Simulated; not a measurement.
# Sb: candidate structures

2 trial structures of Sb are relaxed, then compared.

Method: DFT PBE, scalar-relativistic, plane waves, PAW.

## 1. Starting point

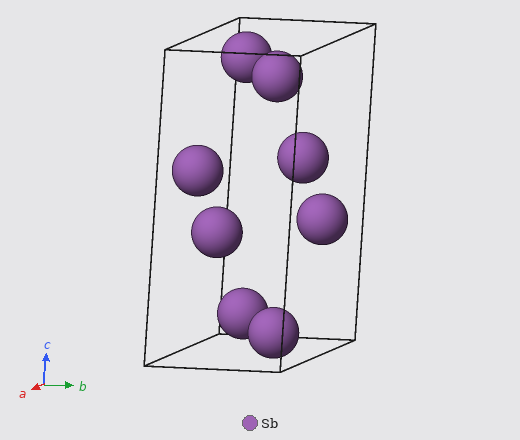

Start, viewed slightly off an axis; antimony purple. The cell drawn here is the conventional one.

Coordinates:

```xyz
4
Lattice="3.5576 -2.1217 0.0000 3.5576 2.1217 0.0000 -1.9855 0.0000 9.2064" Properties=species:S:1:pos:R:3 pbc="T T T"
Sb    5.3876   -0.7765    0.9179
Sb    0.7350   -0.7765    3.6853
Sb   -0.2577    0.7765    8.2885
Sb    4.3948    0.7765    5.5211
```

This is candidate A: F type (C2/c, No. 15).

## 2. Probe: one point at the start (candidate A)

input.yaml

```yaml
crystal:
  lattice:
    - [3.5576476306, -2.1216516779, 0.0]
    - [3.5576476306, 2.1216516779, 0.0]
    - [-1.9854519897, 0.0, 9.2064029171]
  atoms:
    - { symbol: Sb, position: [0.968, 0.602, 0.0997] }
    - { symbol: Sb, position: [0.398, 0.032, 0.4003] }
    - { symbol: Sb, position: [0.032, 0.398, 0.9003] }
    - { symbol: Sb, position: [0.602, 0.968, 0.5997] }
basis:
  ecutwfc: 420
kpoints:
  mp_grid: { grid: [6, 6, 2] }
hamiltonian:
  xc: pbe
scf:
  occupations: { method: gaussian, width: 0.1 }
  lower_state_search: "off"
output:
  forces: true
  stress: true
  eigenvalues: true
```

The log of the run, shortened:

```text
[...]
SCF converged after 7 iterations
Free energy (F): -25920.892497 eV
[...]
E sigma→0 (E₀):  -25920.886625 eV
Entropy (-TS):   -0.011744 eV (-2.936 meV/atom)
Fermi energy:    7.993902 eV
[...]
--- Forces (eV/Å), atoms counted from 1 ---
  atom   1  Sb     1.61924262     9.25564721    30.02409648
  atom   2  Sb    -1.61924262     9.25564721   -30.02409648
  atom   3  Sb    -1.61924262    -9.25564721   -30.02409648
  atom   4  Sb     1.61924262    -9.25564721    30.02409648
[...]
--- Stress (GPa, compression-positive) ---
        3.331651       0.000000       6.782612
        0.000000      14.669460       0.000000
        6.782612       0.000000     126.679142
  P = ⅓ Tr σ = 48.2268 GPa (482.268 kbar)
--- Band table (eV; the first three rows and the last of 26) ---
[...]
```

It took 7.4 s on 1 thread of an x86-64 CPU, shared host; peak memory 0.47 GiB.

From the probe: pressure 48.2 GPa, largest force 31.46 eV/Å, gap on this mesh none (metal). Stress or forces are large, so a loose relaxation on a coarse mesh comes first.

## 3. Coarse relaxation (candidate A)

Edit input.yaml of step 2 so:

```diff
@@ -23 +23,6 @@
   eigenvalues: true
+relax:
+  adjacent_minimum: "off"
+  f_tol: 0.04
+  max_steps: 70
+  cell: { stress_tol: 0.4 }
```

The log of the run:

```text
Warning: RAYON_NUM_THREADS=1 ignored (pool sized by the plan → 1); use --threads N
Engine: dft, x86_64-unknown-linux-gnu
Pseudopotentials: kind: paw
Pseudopotential: Sb, paw, valence charge 15, recommended cutoff 420 eV (normal), Sb.paw
Functional definition: PBE
  parameter kappa = 0.804
  parameter beta = 0.06672455060314922
  exchange = pbe_x(kappa = kappa, mu = beta*pi^2/3)
  correlation = pbe_c(beta = beta)
Crystal: 4 atoms, lattice volume = 138.981 Å³
Basis set: ecut = 420 eV, 2699 PW (Γ), exchange–correlation on 60×60×128 points (8 copies of the dense FFT grid, shifted against one another)
Bands: 36, of which v1, the nominal top of the filled ones, is band 30 counted from 1 (29 counted from 0)
Symmetry: 4 space group operations
Space group: C2/c (ITA 15), of the structure as read, at distance tolerance 5.2e-5 Å
k-points: 26 of 72
Non-local potential: Sb, projectors of the file, l = 0: 2, l = 1: 2, l = 2: 2, l = 3: 2
PAW form: soft (Blöchl's): semilocal exchange-correlation on the pseudo side does not see the compensation charge
PAW one-centre angular grid: Sb, 590 points (default); XC on 64 Gauss nodes
Initial density: superposition of atomic densities (neutral atoms: chi_scale 0, normalization atom), corrected by the library's trained network
Initial wavefunctions: pseudopotential atomic-orbital guess
Functional: x = pbe(κ = 0.804, μ = 0.2195149727645171), c = pbe(β = 0.06672455060314922)
SCF iter   1: F=—  HF=-25920.885138 eV  |F-HF|=—  |Δ(HF+E_count)|=         —  Δρ=2.98e-3  dr2=1.15e-2  ethr=1.77e-3  ⟨swp⟩=10.1  Hψ=4876  notcnv=0
preconditioner: auto → LDOS  [metal: Δε(μ)=0.081 eV  Ē_g=8.180 eV  σ=0.100 eV  W_gap=0.38  n_scr=34 (ndim 8)  ℏωp=14.1 eV  f_vac=0.013  D(μ)=2.33/eV (n_scr^D=8)  β→1.0]
SCF iter   2: F=—  HF=-25920.892465 eV  |F-HF|=—  |Δ(HF+E_count)|=   7.33e-3  Δρ=1.00e-3  dr2=1.54e-3  ethr=1.91e-5  ⟨swp⟩=2.0  Hψ=1931  notcnv=0  defer=7
SCF iter   3: F=—  HF=-25920.892596 eV  |F-HF|=—  |Δ(HF+E_count)|=   1.31e-4  Δρ=5.45e-4  dr2=4.68e-4  ethr=2.56e-6  ⟨swp⟩=2.0  Hψ=1687  notcnv=0  defer=7
SCF iter   4: F=—  HF=-25920.892481 eV  |F-HF|=—  |Δ(HF+E_count)|=   1.15e-4  Δρ=1.59e-4  dr2=3.26e-5  ethr=7.80e-7  ⟨swp⟩=2.0  Hψ=1680  notcnv=0  defer=7
SCF iter   5: F=—  HF=-25920.892498 eV  |F-HF|=—  |Δ(HF+E_count)|=   1.69e-5  Δρ=5.03e-5  dr2=6.88e-6  ethr=5.44e-8  ⟨swp⟩=2.0  Hψ=1678  notcnv=0  defer=7
SCF iter   6: F=—  HF=-25920.892497 eV  |F-HF|=—  |Δ(HF+E_count)|=   5.63e-7  Δρ=1.47e-5  dr2=3.24e-7  ethr=1.15e-8  ⟨swp⟩=2.0  Hψ=1681  notcnv=0  defer=7
SCF iter   7: F=-25920.892497 eV  HF=-25920.892497 eV  |F-HF|=5.41e-9  |Δ(HF+E_count)|=   7.91e-8  Δρ=3.37e-6  dr2=1.33e-8  ethr=1.67e-10  ⟨swp⟩=11.3  Hψ=4717  notcnv=0
SCF 1 converged in 7 iterations: F = -25920.892497 eV  dr2 = 1.33e-8
relax step   1: F+E_penalty+E_count = -25920.89249729 eV  Δ(F+E_penalty+E_count) = +0.000e0 eV  max|allowed force component| = 3.002e1 eV/Å  Δτ_max = 0.0000 Å  P = +48.227 GPa  Ω = 138.981 Å³  (7 SCF iters, dr2 threshold 1.00e-7 eV, accepted)
Crystal: 4 atoms, lattice volume = 143.138 Å³
Basis set: ecut = 420 eV, 2773 PW (Γ), exchange–correlation on 60×60×128 points (8 copies of the dense FFT grid, shifted against one another)
Initial density: handed on by an earlier stage of this run
Initial wavefunctions: those handed on with the density
iter 1 solved again at ethr=9.86e-4 eV; its pass at ethr=3.10e-3 eV (dr2=5.92e-1 eV) is discarded
SCF iter   1: F=—  HF=-25934.011772 eV  |F-HF|=—  |Δ(HF+E_count)|=         —  Δρ=1.96e-2  dr2=5.90e-1  ethr=9.86e-4  ⟨swp⟩=1.0  Hψ=5370  notcnv=0
preconditioner: auto → Kerker (q_TF=auto, 2.360 Å⁻¹)  [metal: Δε(μ)=0.015 eV  Ē_g=7.269 eV  σ=0.100 eV  W_gap=0.08  n_scr=34 (ndim 8)  ℏωp=13.9 eV  f_vac=0.005  D(μ)=3.72/eV (n_scr^D=30)]
SCF iter   2: F=—  HF=-25933.938234 eV  |F-HF|=—  |Δ(HF+E_count)|=   7.35e-2  Δρ=1.13e-2  dr2=2.30e-1  ethr=9.84e-4  ⟨swp⟩=2.3  Hψ=1088  notcnv=0
SCF iter   3: F=—  HF=-25933.896844 eV  |F-HF|=—  |Δ(HF+E_count)|=   4.14e-2  Δρ=1.83e-3  dr2=9.73e-3  ethr=3.84e-4  ⟨swp⟩=2.5  Hψ=1367  notcnv=0
SCF iter   4: F=—  HF=-25933.898102 eV  |F-HF|=—  |Δ(HF+E_count)|=   1.26e-3  Δρ=8.45e-4  dr2=1.87e-3  ethr=1.62e-5  ⟨swp⟩=2.1  Hψ=1230  notcnv=0
SCF iter   5: F=—  HF=-25933.898741 eV  |F-HF|=—  |Δ(HF+E_count)|=   6.39e-4  Δρ=1.98e-4  dr2=5.85e-5  ethr=3.11e-6  ⟨swp⟩=2.0  Hψ=1226  notcnv=0
SCF iter   6: F=—  HF=-25933.898794 eV  |F-HF|=—  |Δ(HF+E_count)|=   5.26e-5  Δρ=6.74e-5  dr2=8.53e-6  ethr=9.76e-8  ⟨swp⟩=2.0  Hψ=1716  notcnv=0
SCF iter   7: F=—  HF=-25933.898799 eV  |F-HF|=—  |Δ(HF+E_count)|=   4.83e-6  Δρ=2.49e-5  dr2=1.60e-6  ethr=1.42e-8  ⟨swp⟩=2.2  Hψ=1713  notcnv=0
SCF iter   8: F=-25933.898800 eV  HF=-25933.898800 eV  |F-HF|=6.59e-8  |Δ(HF+E_count)|=   9.36e-7  Δρ=7.74e-6  dr2=1.37e-7  ethr=6.67e-10  ⟨swp⟩=8.1  Hψ=4028  notcnv=0
SCF 2 converged in 8 iterations: F = -25933.898800 eV  dr2 = 1.37e-7
relax step   2: F+E_penalty+E_count = -25933.89879983 eV  Δ(F+E_penalty+E_count) = -1.301e1 eV  max|allowed force component| = 4.814e0 eV/Å  Δτ_max = 0.1979 Å  P = +7.110 GPa  Ω = 143.138 Å³  energy of the carried Pulay correction = -1.446e-3 eV  (8 SCF iters, dr2 threshold 4.00e-7 eV, accepted)
Crystal: 4 atoms, lattice volume = 142.000 Å³
Basis set: ecut = 420 eV, 2767 PW (Γ), exchange–correlation on 60×60×128 points (8 copies of the dense FFT grid, shifted against one another)
iter 1 solved again at ethr=2.39e-4 eV; its pass at ethr=3.10e-3 eV (dr2=1.43e-1 eV) is discarded
SCF iter   1: F=—  HF=-25935.372465 eV  |F-HF|=—  |Δ(HF+E_count)|=         —  Δρ=8.47e-3  dr2=1.43e-1  ethr=2.39e-4  ⟨swp⟩=1.6  Hψ=5183  notcnv=0
preconditioner: auto → Resta (q_TF=auto, 2.363 Å⁻¹)  ε∞=4.8  [insulator: Δε(μ)=0.108 eV  Ē_g=7.159 eV  σ=0.100 eV  W_gap=0.52  n_scr=34 (ndim 8)  ℏωp=13.9 eV  f_vac=0.000  D(μ)=2.24/eV (n_scr^D=4)  ε∞_Penn≈4.8]
SCF iter   2: F=—  HF=-25935.349701 eV  |F-HF|=—  |Δ(HF+E_count)|=   2.28e-2  Δρ=4.78e-3  dr2=4.31e-2  ethr=2.39e-4  ⟨swp⟩=1.8  Hψ=1027  notcnv=0
SCF iter   3: F=—  HF=-25935.343539 eV  |F-HF|=—  |Δ(HF+E_count)|=   6.16e-3  Δρ=6.85e-4  dr2=6.77e-4  ethr=7.19e-5  ⟨swp⟩=2.0  Hψ=1213  notcnv=0
SCF iter   4: F=—  HF=-25935.343789 eV  |F-HF|=—  |Δ(HF+E_count)|=   2.50e-4  Δρ=2.33e-4  dr2=9.20e-5  ethr=1.13e-6  ⟨swp⟩=2.4  Hψ=1456  notcnv=0
SCF iter   5: F=—  HF=-25935.343849 eV  |F-HF|=—  |Δ(HF+E_count)|=   6.05e-5  Δρ=4.43e-5  dr2=3.79e-6  ethr=1.53e-7  ⟨swp⟩=2.2  Hψ=1309  notcnv=0
SCF iter   6: F=-25935.343851 eV  HF=-25935.343851 eV  |F-HF|=4.78e-8  |Δ(HF+E_count)|=   2.07e-6  Δρ=1.53e-5  dr2=3.42e-7  ethr=6.67e-10  ⟨swp⟩=8.8  Hψ=4746  notcnv=0
SCF 3 converged in 6 iterations: F = -25935.343851 eV  dr2 = 3.42e-7
relax step   3: F+E_penalty+E_count = -25935.34385131 eV  Δ(F+E_penalty+E_count) = -1.445e0 eV  max|allowed force component| = 2.585e0 eV/Å  Δτ_max = 0.2000 Å  P = +0.698 GPa  Ω = 142.000 Å³  energy of the carried Pulay correction = -1.054e-3 eV  (6 SCF iters, dr2 threshold 4.00e-7 eV, accepted)
[... from here on, the SCF cycles and remarks between the steps are left out ...]
relax step   4: F+E_penalty+E_count = -25936.30692306 eV  Δ(F+E_penalty+E_count) = -9.631e-1 eV  max|allowed force component| = 1.511e0 eV/Å  Δτ_max = 0.1865 Å  P = -1.022 GPa  Ω = 136.322 Å³  energy of the carried Pulay correction = +9.478e-4 eV  (7 SCF iters, dr2 threshold 4.00e-7 eV, accepted)
relax step   5: F+E_penalty+E_count = -25936.91151258 eV  Δ(F+E_penalty+E_count) = -6.046e-1 eV  max|allowed force component| = 7.683e-1 eV/Å  Δτ_max = 0.1882 Å  P = +1.340 GPa  Ω = 130.087 Å³  energy of the carried Pulay correction = +3.244e-3 eV  (7 SCF iters, dr2 threshold 4.00e-7 eV, accepted)
relax step   6: F+E_penalty+E_count = -25937.07209812 eV  Δ(F+E_penalty+E_count) = -1.606e-1 eV  max|allowed force component| = 5.392e-1 eV/Å  Δτ_max = 0.1895 Å  P = +6.129 GPa  Ω = 128.098 Å³  energy of the carried Pulay correction = +3.999e-3 eV  (7 SCF iters, dr2 threshold 4.00e-7 eV, accepted)
relax step   7: F+E_penalty+E_count = -25937.40289210 eV  Δ(F+E_penalty+E_count) = -3.308e-1 eV  max|allowed force component| = 3.212e-1 eV/Å  Δτ_max = 0.0391 Å  P = +3.676 GPa  Ω = 134.865 Å³  energy of the carried Pulay correction = +1.475e-3 eV  (5 SCF iters, dr2 threshold 4.00e-7 eV, accepted)
relax step   8: F+E_penalty+E_count = -25937.55595372 eV  Δ(F+E_penalty+E_count) = -1.531e-1 eV  max|allowed force component| = 2.793e-1 eV/Å  Δτ_max = 0.0401 Å  P = +1.974 GPa  Ω = 140.266 Å³  energy of the carried Pulay correction = -4.512e-4 eV  (5 SCF iters, dr2 threshold 4.00e-7 eV, accepted)
relax step   9: F+E_penalty+E_count = -25937.63903096 eV  Δ(F+E_penalty+E_count) = -8.308e-2 eV  max|allowed force component| = 1.425e-1 eV/Å  Δτ_max = 0.1964 Å  P = -0.689 GPa  Ω = 143.997 Å³  energy of the carried Pulay correction = -1.739e-3 eV  (6 SCF iters, dr2 threshold 4.00e-7 eV, accepted)
relax step  10: F+E_penalty+E_count = -25937.68986238 eV  Δ(F+E_penalty+E_count) = -5.083e-2 eV  max|allowed force component| = 4.329e-2 eV/Å  Δτ_max = 0.1957 Å  P = -0.657 GPa  Ω = 142.990 Å³  energy of the carried Pulay correction = -1.395e-3 eV  (6 SCF iters, dr2 threshold 4.00e-7 eV, accepted)
relax step  11: F+E_penalty+E_count = -25937.78977685 eV  Δ(F+E_penalty+E_count) = -9.991e-2 eV  max|allowed force component| = 4.857e-2 eV/Å  Δτ_max = 0.1951 Å  P = -0.623 GPa  Ω = 140.117 Å³  energy of the carried Pulay correction = -3.993e-4 eV  (6 SCF iters, dr2 threshold 4.00e-7 eV, accepted)
relax step  12: F+E_penalty+E_count = -25937.89871868 eV  Δ(F+E_penalty+E_count) = -1.089e-1 eV  max|allowed force component| = 1.335e-1 eV/Å  Δτ_max = 0.1686 Å  P = -0.597 GPa  Ω = 136.505 Å³  energy of the carried Pulay correction = +8.821e-4 eV  (6 SCF iters, dr2 threshold 4.00e-7 eV, accepted)
relax step  13: F+E_penalty+E_count = -25937.97403940 eV  Δ(F+E_penalty+E_count) = -7.532e-2 eV  max|allowed force component| = 1.154e-1 eV/Å  Δτ_max = 0.0413 Å  P = -0.213 GPa  Ω = 131.493 Å³  energy of the carried Pulay correction = +2.717e-3 eV  (5 SCF iters, dr2 threshold 4.00e-7 eV, accepted)
relax step  14: F+E_penalty+E_count = -25937.99995955 eV  Δ(F+E_penalty+E_count) = -2.592e-2 eV  max|allowed force component| = 5.535e-2 eV/Å  Δτ_max = 0.0597 Å  P = +0.324 GPa  Ω = 126.380 Å³  energy of the carried Pulay correction = +4.660e-3 eV  (6 SCF iters, dr2 threshold 4.00e-7 eV, accepted)
relax step  15: F+E_penalty+E_count = -25937.99669685 eV  Δ(F+E_penalty+E_count) = +3.263e-3 eV  max|allowed force component| = 7.337e-2 eV/Å  Δτ_max = 0.0305 Å  P = -0.034 GPa  Ω = 127.142 Å³  energy of the carried Pulay correction = +4.366e-3 eV  (5 SCF iters, dr2 threshold 4.00e-7 eV, rejected (line search))
relax step  16: F+E_penalty+E_count = -25938.00249730 eV  Δ(F+E_penalty+E_count) = -2.538e-3 eV  max|allowed force component| = 2.043e-2 eV/Å  Δτ_max = 0.0212 Å  P = +0.015 GPa  Ω = 127.670 Å³  energy of the carried Pulay correction = +4.163e-3 eV  (7 SCF iters, accepted)
Initial wavefunctions: pseudopotential atomic-orbital guess (no wavefunctions were taken with the density)
iter 1 solved again at ethr=2.86e-7 eV; its pass at ethr=3.10e-3 eV (dr2=1.72e-4 eV) is discarded
SCF iter   1: F=—  HF=-25938.009604 eV  |F-HF|=—  |Δ(HF+E_count)|=         —  Δρ=2.03e-4  dr2=1.04e-5  ethr=2.86e-7  ⟨swp⟩=3.0  Hψ=6046  notcnv=0
preconditioner: auto → Kerker (q_TF=auto, 2.406 Å⁻¹)  [metal: Δε(μ)=0.063 eV  Ē_g=7.741 eV  σ=0.100 eV  W_gap=0.34  n_scr=28 (ndim 8)  ℏωp=14.7 eV  f_vac=0.004  D(μ)=0.93/eV (n_scr^D=2)]
SCF iter   2: F=—  HF=-25938.009638 eV  |F-HF|=—  |Δ(HF+E_count)|=   3.39e-5  Δρ=1.10e-4  dr2=2.97e-6  ethr=1.73e-8  ⟨swp⟩=2.0  Hψ=1198  notcnv=0
SCF iter   3: F=—  HF=-25938.009651 eV  |F-HF|=—  |Δ(HF+E_count)|=   1.27e-5  Δρ=7.16e-6  dr2=2.20e-8  ethr=4.96e-9  ⟨swp⟩=2.3  Hψ=1595  notcnv=0
SCF iter   4: F=—  HF=-25938.009651 eV  |F-HF|=—  |Δ(HF+E_count)|=   6.03e-8  Δρ=1.80e-6  dr2=3.57e-9  ethr=4.27e-12  ⟨swp⟩=7.2  Hψ=4127  notcnv=0
SCF iter   5: F=-25938.009651 eV  HF=-25938.009651 eV  |F-HF|=8.37e-11  |Δ(HF+E_count)|=   1.42e-9  Δρ=4.42e-7  dr2=4.48e-10  ethr=4.27e-12  ⟨swp⟩=4.2  Hψ=2871  notcnv=0
SCF 17 converged in 5 iterations: F = -25938.009651 eV  dr2 = 4.48e-10
relax step  17: F+E_penalty+E_count = -25938.00965081 eV  Δ(F+E_penalty+E_count) = -7.154e-3 eV  max|allowed force component| = 2.031e-2 eV/Å  Δτ_max = 0.0000 Å  P = +0.117 GPa  Ω = 127.670 Å³  stress off target by 3.60e-1 GPa  SCF on the basis re-selected at this cell (its energy is not comparable with the rows above)  (5 SCF iters)
basis re-selected at this cell: Δ(F+E_penalty+E_count) = -7.154e-3 eV, ΔP = +0.102 GPa vs the last step (what re-selecting the basis moved, of the pressure what is left beyond the Pulay correction that the steps carried, after the strain that the cell walked since its last selection, with what the two solves' SCF thresholds leave and, on support functions, any second-order correction that the steps lacked; it is no measure of the basis error at this ecutwfc). This SCF's stress stands 3.60e-1 GPa from its target on what of the cell is left free (relax.cell.stress_tol is 4.00e-1 GPa) and its largest allowed force component is 2.03e-2 eV/Å (relax.f_tol is 4.00e-2 eV/Å): within both
SCF converged after 5 iterations
Free energy (F): -25938.009651 eV
Harris-Foulkes:  -25938.009651 eV  (|F-HF|=8.37e-11)
Internal energy: -25938.005014 eV  (E = F + TS)
E sigma→0 (E₀):  -25938.007333 eV
Entropy (-TS):   -0.004636 eV (-1.159 meV/atom)
Fermi energy:    9.152512 eV
--- Per-component energies (eV) ---
  E_band       = -720.347282
  E_kinetic    = 825.484732
  E_local      = -6572.388890  (includes V_loc(G=0)·N_el)
  E_nonlocal   = 1447.959229
  E_hartree    = 2969.152710
  E_xc         = -552.763885
  E_vxc        = -383.566451  (∫ρ·V_xc dr)
  E_paw        = -18300.476633  (= ΣΔE_a)
  E_vpaw       = -1976.139862  (= ΣTr[D̂ρ^β])
  E_aug_tail   = -0.000006  (compensation charges beyond the density's cutoff)
  E_ewald      = -5754.972271
  E_smearing   = -0.004636  (= −TS)
  E_closure    = 0.000000  (closes the sum)
  Σ components = -25938.009651   (vs F -25938.009651, Δ=0.00e0)
--- Forces (eV/Å), atoms counted from 1 ---
  atom   1  Sb    -0.01433031     0.00815846     0.02031133
  atom   2  Sb     0.01433031     0.00815846    -0.02031133
  atom   3  Sb     0.01433031    -0.00815846    -0.02031133
  atom   4  Sb    -0.01433031    -0.00815846     0.02031133
  max |Σ_I F_I| component: 0.00e0 eV/Å
--- Stress (GPa, compression-positive) ---
        0.359558       0.000000      -0.003510
        0.000000      -0.017429       0.000000
       -0.003510       0.000000       0.008198
  P = ⅓ Tr σ = 0.1168 GPa (1.168 kbar)
--- Band table (eV; the first three rows and the last of 26) ---
  k-point 0: bands = ["-20.1059", "-20.0980", "-20.0715", "-20.0615", "-20.0297", "-20.0243", "-20.0173", "-20.0112", "-20.0012", "-19.9872", "-19.9387", "-19.9383", "-19.9326", "-19.9299", "-19.9288", "-19.9208", "-19.9001", "-19.8916", "-19.8598", "-19.8540", "-3.0706", "-1.7443", "0.5832", "4.1712", "7.2657", "7.5432", "7.6697", "8.0182", "8.0352", "8.7517", "9.4817", "9.6947", "10.3854", "11.1874", "11.7928", "11.8935"]
  k-point 1: bands = ["-20.0902", "-20.0902", "-20.0815", "-20.0815", "-20.0237", "-20.0237", "-20.0181", "-20.0181", "-19.9949", "-19.9949", "-19.9344", "-19.9344", "-19.9336", "-19.9336", "-19.9262", "-19.9262", "-19.8777", "-19.8777", "-19.8710", "-19.8710", "-2.5800", "-2.5800", "2.2766", "2.2766", "7.7030", "7.7030", "7.7769", "7.7769", "8.3345", "8.3345", "10.5537", "10.5537", "10.6552", "10.6552", "10.8875", "10.8875"]
  k-point 2: bands = ["-20.0970", "-20.0857", "-20.0783", "-20.0557", "-20.0249", "-20.0175", "-20.0173", "-20.0066", "-19.9958", "-19.9861", "-19.9433", "-19.9403", "-19.9350", "-19.9343", "-19.9310", "-19.9258", "-19.9070", "-19.8832", "-19.8720", "-19.8634", "-2.7831", "-1.5940", "0.8219", "3.1807", "5.9963", "7.1157", "7.3293", "7.5597", "7.8436", "7.9945", "10.8534", "10.9958", "11.0321", "11.1652", "11.3318", "12.2680"]
  k-point 25: bands = ["-20.0770", "-20.0770", "-20.0295", "-20.0295", "-20.0131", "-20.0131", "-19.9783", "-19.9783", "-19.9754", "-19.9754", "-19.9735", "-19.9735", "-19.9562", "-19.9562", "-19.9447", "-19.9447", "-19.9173", "-19.9173", "-19.8810", "-19.8810", "-0.8867", "-0.8867", "0.5810", "0.5810", "5.2383", "5.2383", "6.3365", "6.3365", "6.8436", "6.8436", "11.2477", "11.2477", "11.7578", "11.7578", "12.7459", "12.7459"]
--- Relaxed structure (16 steps of the walk, 15 accepted, 1 SCFs on fresh bases) ---
  F+E_penalty+E_count = -25938.00965081 eV   max|allowed force component| = 2.031e-2 eV/Å   (the final SCF, on the basis selected at the relaxed cell)
  cell:  # Å, volume = 127.6696 Å³
    - [3.6970424725026283, -2.2021849953330137, -0.5969534193551428]
    - [3.6970424725026283, 2.2021849953330137, -0.596953419355143]
    - [-3.608028497244664, -1.7391090846377428e-16, 8.423177814546882]
  atoms:
    - { symbol: Sb, position: [1.2710171659857923, 0.26774644769815104, 0.1519640555919919] }
    - { symbol: Sb, position: [0.7322535523018494, -0.27101716598579256, 0.34803594440800817] }
    - { symbol: Sb, position: [-0.27101716598579234, 0.7322535523018491, 0.8480359444080081] }
    - { symbol: Sb, position: [0.2677464476981507, 1.2710171659857927, 0.651964055591992] }
```

Run time: 1.8 min. Hardware: 1 thread of an x86-64 CPU, shared host; peak memory 0.5 GiB.

The steps of the relaxation:

```
step  energy from step 1 (eV/cell)  largest force component (eV/Å)  pressure (GPa)  volume (Å³)
   1                        0.0000                         30.0241           48.23       138.98
   2                      -13.0063                          4.8139            7.11       143.14
   3                      -14.4514                          2.5853            0.70       142.00
   4                      -15.4144                          1.5112           -1.02       136.32
   5                      -16.0190                          0.7683            1.34       130.09
   6                      -16.1796                          0.5392            6.13       128.10
   7                      -16.5104                          0.3212            3.68       134.87
   8                      -16.6635                          0.2793            1.97       140.27
   9                      -16.7465                          0.1425           -0.69       144.00
  10                      -16.7974                          0.0433           -0.66       142.99
  11                      -16.8973                          0.0486           -0.62       140.12
  12                      -17.0062                          0.1335           -0.60       136.51
  13                      -17.0815                          0.1154           -0.21       131.49
  14                      -17.1075                          0.0554            0.32       126.38
  15                      -17.1042                          0.0734           -0.03       127.14
  16                      -17.1100                          0.0204            0.02       127.67
  17                      -17.1172                          0.0203            0.12       127.67
```

Step 1 is the start. Step 17 repeats the geometry before it on a plane-wave basis chosen anew for that cell, so its energy need not be comparable with the rows above. The walk judges its steps with a correction for the finite basis (Pulay term) that this column leaves out, so accepted steps can climb here and lower ones be refused.

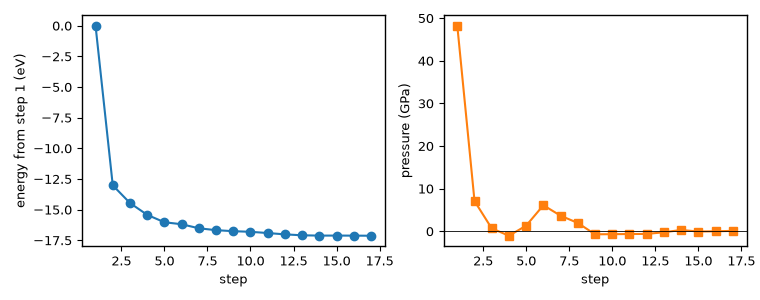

Energy and pressure along the relaxation.

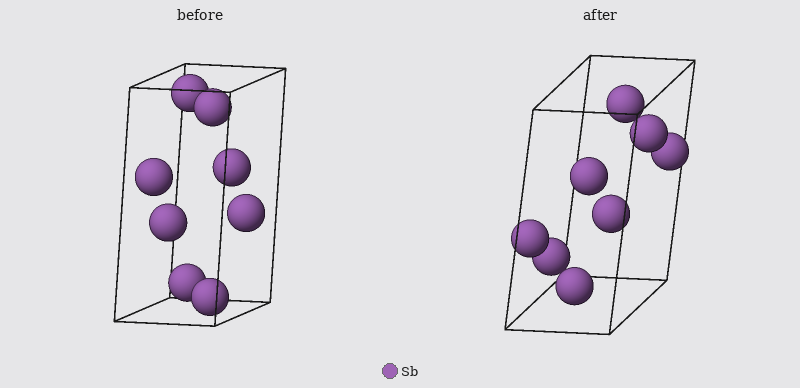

The structure before (left) and after (right) the relaxation, drawn at the same scale.

Lengths and angles in the start's conventional setting:

|  | before | after | change |
| --- | --- | --- | --- |
| a (Å) | 7.115 | 7.490 | +5.3 % |
| b (Å) | 4.243 | 4.404 | +3.8 % |
| c (Å) | 9.418 | 9.163 | -2.7 % |
| β (°) | 102.17 | 122.36 | +19.8 % |
| volume (Å³/atom) | 34.75 | 31.92 | -8.1 % |
| shortest distance (Å) | 1.925 | 2.919 | +51.7 % |
| space group (0.01 Å) | C2/c | C2/c | same |

Forces and stress were held to the start's 4 operations: a distortion of lower symmetry was not tested.

(Part 1 of 4 ends here.)
